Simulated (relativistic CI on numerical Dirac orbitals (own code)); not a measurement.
# Ti²⁺: M2,3 absorption multiplets

Aim: the M2,3 absorption spectrum of Ti²⁺ in 4 surroundings, from the same atomic integrals.

The numbers are computed with relativistic CI on numerical Dirac orbitals (own code) version 1 (Dirac-Coulomb-Breit CI, KLI orbitals optimised for each configuration, model QED (radiative potential, 1s self-energy scaled to tabulated hydrogen-like ionisation energies), valence Slater integrals scaled by 0.8, multiplet model of core-to-valence dipole absorption in a parametric crystal field), except any that are marked as measured or tabulated.

## Step 1: The system

- ion: Ti²⁺ (Ti III)
- nuclear charge: 22
- electrons: 20
- configurations: [Ar] 3d2 → [Ne] 3s2 3p5 3d3
- magnetising field for the dichroism, Lz and Sz: exchange field 10 meV on Sz; these come from the lowest magnetised state alone (0 K)
- temperature of the isotropic spectrum: 10 K
- widths: Lorentz 0.8 eV, Gauss 0.3 eV
- surrounding 1: Td, 10Dq = -8700 cm⁻¹
- surrounding 2: Td, 10Dq = -10550 cm⁻¹
- surrounding 3: Td, 10Dq = -12350 cm⁻¹
- surrounding 4: Td, 10Dq = -14150 cm⁻¹

## Step 2: Surrounding 1: Td, 10Dq = -8700

Input settings:

```ini
atom Ti  Z=22  charge=2  electrons=20
nucleus A=48  rms_radius_fm=3.5921
hamiltonian dirac-coulomb  breit=on  qed=on  c_scale=1
orbitals kli  potential=per-configuration
slater_scale 0.8
correlation none
mixing on
configurations
  [Ar] 3d2
  [Ne] 3s2 3p5 3d3
end
absorption M2,3 T=10 lorentz=0.8 gauss=0.3
crystal_field Td 10Dq=-8700
```

From the run's result record (rounded, not every field):

```text
{
  "status": "converged",
  "curve, one point in 4 above 2 % of the maximum [energy, isotropic, mcd, ld] [eV; bohr^2/eV]": [
    [34.1, 0.008949, -0.0026, 1.51e-06],
    [35.8, 0.01002, -0.0006825, -5.159e-05],
    [36.2, 0.011, 9.632e-05, 2.434e-05],
    [36.6, 0.01215, -0.0006301, -1.847e-05],
    [37, 0.01395, -0.0006333, 0.0002382],
    [37.4, 0.01704, -0.000254, 0.0001577],
    [37.8, 0.02372, 0.00149, -0.0002157],
    [38.2, 0.02726, 0.003504, -4.271e-05],
    [38.6, 0.0381, 0.001435, 0.0005359],
    [39, 0.04236, -0.01187, 3.27e-05],
    [39.4, 0.04173, -0.01379, -0.001043],
    [39.8, 0.03631, -0.01169, -0.0001038],
    [40.2, 0.03299, -0.007372, 0.0001411],
    [40.6, 0.04523, -0.009108, -0.0002353],
    [41, 0.07543, -0.01741, -0.0006007],
    [41.4, 0.1271, -0.02769, 0.0008951],
    [41.8, 0.2561, -0.02364, 0.002343],
    [42.2, 0.2447, 0.04837, -0.001549],
    [42.6, 0.113, 0.03052, -0.0001082],
    [43, 0.05857, 0.01272, 0.0002033],
    [43.4, 0.03982, 0.006912, -4.697e-05],
    [43.8, 0.03386, 0.005022, -0.0001249],
    [44.2, 0.0366, 0.003324, 6.898e-05],
    [44.6, 0.05478, 0.003462, 0.0003493],
    [45, 0.08443, -0.005683, -0.0003485],
    [45.4, 0.08554, -0.007634, -7.598e-05],
    [45.8, 0.1149, 0.004811, -0.000515],
    [46.2, 0.247, 0.02278, -0.001226],
    [46.6, 0.4459, 0.02906, 0.001298],
    [47, 0.2761, 0.005088, 4.938e-05],
    [47.4, 0.1158, 0.002121, -0.0001759],
    [47.8, 0.06123, 0.0007574, -5.779e-05],
    [48.2, 0.04308, -0.0007956, -3.959e-05],
    [48.6, 0.04319, -0.004118, -8.785e-05],
    [49, 0.06928, -0.01269, -0.0001574],
    [49.4, 0.1062, -0.003649, 0.0004302],
    [49.8, 0.06391, 0.008284, 9.444e-05],
    [50.2, 0.02934, 0.003003, 2.454e-05],
    [50.6, 0.01677, 0.001104, 1.484e-05],
    [51, 0.01129, 0.0005244, 9.681e-06]
  ],
  "sticks, the strongest [energy, strength] [eV, bohr^2]": [
    [41.87, 0.03689],
    [41.91, 0.09762],
    [41.96, 0.06307],
    [42.03, 0.02704],
    [42.04, 0.08661],
    [42.09, 0.0671],
    [44.94, 0.01885],
    [45.04, 0.02047],
    [46.6, 0.131],
    [46.62, 0.2042],
    [46.63, 0.1856],
    [46.66, 0.06155],
    [49.36, 0.04444],
    [49.45, 0.07048]
  ],
  "total [bohr^2]": 1.35092,
  "centroid [eV]": 44.6057,
  "radial 3p6 3d2 [Ha, bohr]": {"<r^-3>(3d)": 2.1577, "<r^1>(3d)": 1.4081, "<r^2>(3d)": 2.4986, "<r^4>(3d)": 13.822, "F2(3d,3d)": 0.30217, "F4(3d,3d)": 0.18789, "zeta(3d)": 0.00047755},
  "radial 3p5 3d3 [Ha, bohr]": {"<r^-3>(3p)": 29.556, "<r^1>(3p)": 1.0806, "<r^2>(3p)": 1.3705, "<r^4>(3p)": 3.2373, "zeta(3p)": 0.015342, "<r^-3>(3d)": 2.2441, "<r^1>(3d)": 1.3798, "<r^2>(3d)": 2.3948, "<r^4>(3d)": 12.659, "F2(3d,3d)": 0.30927, "F4(3d,3d)": 0.19252, "F2(3p,3d)": 0.34889, "G1(3p,3d)": 0.43602, "G3(3p,3d)": 0.26208, "zeta(3d)": 0.00049572},
  "ground_degeneracy": 3,
  "ground_Lz": 0.0480605,
  "ground_Sz": -0.999826,
  "ground_S": 0.999979,
  "core_spin_orbit_splitting [eV]": 0.651203
}
```

Wall time 0.37 s (1 thread, shared host).

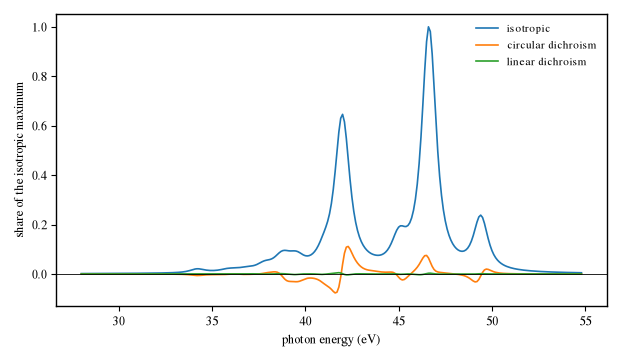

Thermal isotropic spectrum, and the dichroism of the lowest magnetised state alone (0 K, fully polarised).

## Step 3: Surrounding 2: Td, 10Dq = -10550

The settings differ from step 2 so:

```diff
@@ -12,2 +12,2 @@
 absorption M2,3 T=10 lorentz=0.8 gauss=0.3
-crystal_field Td 10Dq=-8700
+crystal_field Td 10Dq=-10550
```

Results of the run:

```text
{
  "status": "converged",
  "curve, one point in 7 above 2 % of the maximum [energy, isotropic, mcd, ld] [eV; bohr^2/eV]": [
    [34, 0.009422, -0.002634, -3.098e-05],
    [36, 0.01058, -0.0006664, -6.859e-05],
    [36.7, 0.01249, -0.000512, -3.431e-05],
    [37.4, 0.01752, -0.0004757, 0.0003958],
    [38.1, 0.02777, 0.002218, -0.0003258],
    [38.8, 0.03716, 0.00288, 0.0003758],
    [39.5, 0.04188, -0.01511, -0.0006657],
    [40.2, 0.03819, -0.01051, 0.0001038],
    [40.9, 0.0553, -0.01042, -0.0004543],
    [41.6, 0.1308, -0.02543, 0.001346],
    [42.3, 0.2844, 0.03491, -0.001099],
    [43, 0.0843, 0.02193, 0.000357],
    [43.7, 0.03933, 0.006563, -6.762e-05],
    [44.4, 0.03549, 0.003352, -8.416e-06],
    [45.1, 0.07416, 0.0003404, 0.0002255],
    [45.8, 0.09396, -0.004082, -4.061e-05],
    [46.5, 0.2886, 0.02612, -0.00115],
    [47.2, 0.2871, 0.0006206, 0.0002286],
    [47.9, 0.07024, 0.0003894, -0.0001105],
    [48.6, 0.03539, -0.001131, -2.821e-05],
    [49.3, 0.05013, -0.009552, -0.0001412],
    [50, 0.07218, 0.006379, 0.0002079],
    [50.7, 0.02033, 0.001781, 9.743e-06],
    [51.4, 0.009596, 0.0003938, 6.066e-06]
  ],
  "sticks, the strongest [energy, strength] [eV, bohr^2]": [
    [42.15, 0.05195],
    [42.29, 0.08099],
    [42.31, 0.08095],
    [46.83, 0.1329],
    [46.84, 0.2031],
    [46.86, 0.19],
    [46.89, 0.05833],
    [49.83, 0.05634]
  ],
  "total [bohr^2]": 1.35091,
  "centroid [eV]": 44.6404,
  "ground_degeneracy": 3,
  "ground_Lz": 0.0396175,
  "ground_Sz": -0.999877,
  "ground_S": 0.999983,
  "core_spin_orbit_splitting [eV]": 0.651203
}
```

Wall time 0.36 s (1 thread, shared host).

## Step 4: Surrounding 3: Td, 10Dq = -12350

The settings differ from step 3 so:

```diff
@@ -12,2 +12,2 @@
 absorption M2,3 T=10 lorentz=0.8 gauss=0.3
-crystal_field Td 10Dq=-10550
+crystal_field Td 10Dq=-12350
```

Results of the run:

```text
{
  "status": "converged",
  "curve, one point in 7 above 2 % of the maximum [energy, isotropic, mcd, ld] [eV; bohr^2/eV]": [
    [33.9, 0.009572, -0.002621, -7.188e-05],
    [34.6, 0.009087, -0.00144, 5.223e-05],
    [36.7, 0.01439, -0.0003366, -7.713e-05],
    [37.4, 0.01671, -0.001045, 0.0004627],
    [38.1, 0.0278, 0.0007238, -0.0003532],
    [38.8, 0.03138, 0.003434, 3.529e-05],
    [39.5, 0.04962, -0.01217, 0.000214],
    [40.2, 0.04075, -0.01238, -0.0005159],
    [40.9, 0.04718, -0.008793, 7.21e-05],
    [41.6, 0.1175, -0.02223, -0.0002436],
    [42.3, 0.2716, -0.002767, 0.001593],
    [43, 0.1312, 0.03538, -0.0002574],
    [43.7, 0.0468, 0.008618, 0.0001116],
    [44.4, 0.03442, 0.004545, -0.0001794],
    [45.1, 0.05209, 0.002575, 0.0002036],
    [45.8, 0.09494, -0.01192, -0.000331],
    [46.5, 0.1815, 0.01315, -0.00128],
    [47.2, 0.4038, 0.008582, 0.001946],
    [47.9, 0.09854, -0.0006217, -0.000281],
    [48.6, 0.03748, -0.0003315, -2.365e-05],
    [49.3, 0.02915, -0.002835, -4.093e-05],
    [50, 0.06442, -0.009964, 0.0001775],
    [50.7, 0.03286, 0.004434, -1.015e-05],
    [51.4, 0.0117, 0.0006752, 4.389e-06]
  ],
  "sticks, the strongest [energy, strength] [eV, bohr^2]": [
    [42.36, 0.06551],
    [42.46, 0.04701],
    [42.48, 0.07126],
    [42.53, 0.08591],
    [47.05, 0.1314],
    [47.06, 0.1993],
    [47.07, 0.1891],
    [50.22, 0.04528]
  ],
  "total [bohr^2]": 1.35091,
  "centroid [eV]": 44.674,
  "ground_degeneracy": 3,
  "ground_Lz": 0.0338332,
  "ground_Sz": -0.999907,
  "ground_S": 0.999985,
  "core_spin_orbit_splitting [eV]": 0.651203
}
```

Run time: 0.37 s. Hardware: 1 thread, shared host.

## Step 5: Surrounding 4: Td, 10Dq = -14150

The settings differ from step 4 so:

```diff
@@ -12,2 +12,2 @@
 absorption M2,3 T=10 lorentz=0.8 gauss=0.3
-crystal_field Td 10Dq=-12350
+crystal_field Td 10Dq=-14150
```

Results of the run:

```text
{
  "status": "converged",
  "curve, one point in 7 above 2 % of the maximum [energy, isotropic, mcd, ld] [eV; bohr^2/eV]": [
    [33.8, 0.009712, -0.002714, -0.0001224],
    [34.5, 0.01127, -0.001519, 0.0001603],
    [36.6, 0.01438, -0.0008209, -0.0001554],
    [37.3, 0.01474, -0.001055, 0.0002346],
    [38, 0.02347, -7.685e-05, 0.000298],
    [38.7, 0.03668, 0.002875, -0.0003768],
    [39.4, 0.04004, 0.001462, 0.0003307],
    [40.1, 0.04607, -0.0186, -0.0009602],
    [40.8, 0.04421, -0.01069, 0.000178],
    [41.5, 0.08354, -0.01434, -0.0008741],
    [42.2, 0.1828, -0.01903, 0.003526],
    [42.9, 0.2465, 0.04907, -0.002725],
    [43.6, 0.06897, 0.01702, 0.0004232],
    [44.3, 0.03834, 0.005541, -6.872e-05],
    [45, 0.03737, 0.002872, -4.57e-05],
    [45.7, 0.08224, -0.002017, 0.0002618],
    [46.4, 0.1128, -0.002187, -0.0003168],
    [47.1, 0.3766, 0.02688, -0.0003131],
    [47.8, 0.1847, -0.004535, -0.0001772],
    [48.5, 0.051, -0.0003489, -0.0001007],
    [49.2, 0.02611, -0.0006759, -1.853e-06],
    [49.9, 0.0277, -0.004441, -7.238e-05],
    [50.6, 0.05685, -0.001023, 0.0002964],
    [51.3, 0.01891, 0.002116, -8.217e-06]
  ],
  "sticks, the strongest [energy, strength] [eV, bohr^2]": [
    [41.89, 0.04914],
    [42.7, 0.07393],
    [42.73, 0.08523],
    [42.76, 0.09548],
    [47.26, 0.128],
    [47.27, 0.1936],
    [47.28, 0.0543],
    [47.29, 0.185]
  ],
  "total [bohr^2]": 1.3509,
  "centroid [eV]": 44.7076,
  "ground_degeneracy": 3,
  "ground_Lz": 0.0295223,
  "ground_Sz": -0.999927,
  "ground_S": 0.999987,
  "core_spin_orbit_splitting [eV]": 0.651203
}
```

Run time: 0.38 s. Hardware: 1 thread, shared host.

## Step 6: Comparison

| surrounding | ground S | Lz (0 K) | Sz (0 K) | centroid (eV) | share of the lower edge | up to four highest peaks (% of the highest), eV |
| --- | --- | --- | --- | --- | --- | --- |
| 1: Td | 1.00 | 0.05 | -1.00 | 44.61 | - | 42.0 (65), 45.1 (19), 46.6 (100), 49.4 (24) |
| 2: Td | 1.00 | 0.04 | -1.00 | 44.64 | - | 42.2 (66), 45.5 (21), 46.8 (100), 49.8 (20) |
| 3: Td | 1.00 | 0.03 | -1.00 | 44.67 | - | 39.5 (11), 42.4 (67), 47.1 (100), 50.2 (16) |
| 4: Td | 1.00 | 0.03 | -1.00 | 44.71 | - | 39.8 (13), 42.7 (68), 47.3 (100), 50.6 (13) |

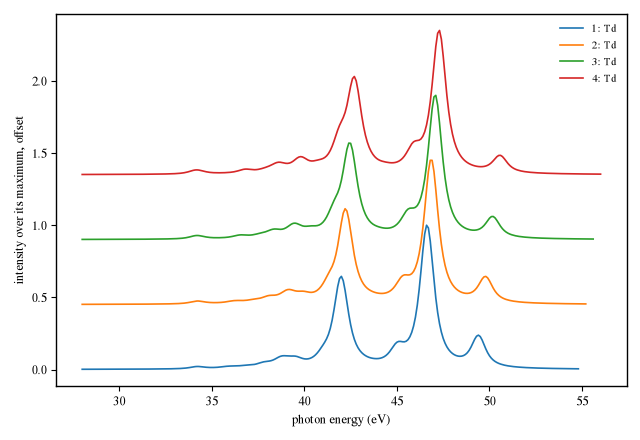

The spectra, each scaled to its maximum and offset.

## Step 7: Outcome

```
                                 quantity    value
                  highest peak, first run  46.6 eV
      ground spin (effective S from ⟨S²⟩)     1.00
core spin-orbit splitting (without Breit)  0.65 eV
```

What this shows: The position of the maximum differs by up to 0.7 eV between the surroundings, by shifts of peaks or by peaks exchanging rank. Edge positions are free-ion values and differ from those in solids by a few eV or more.
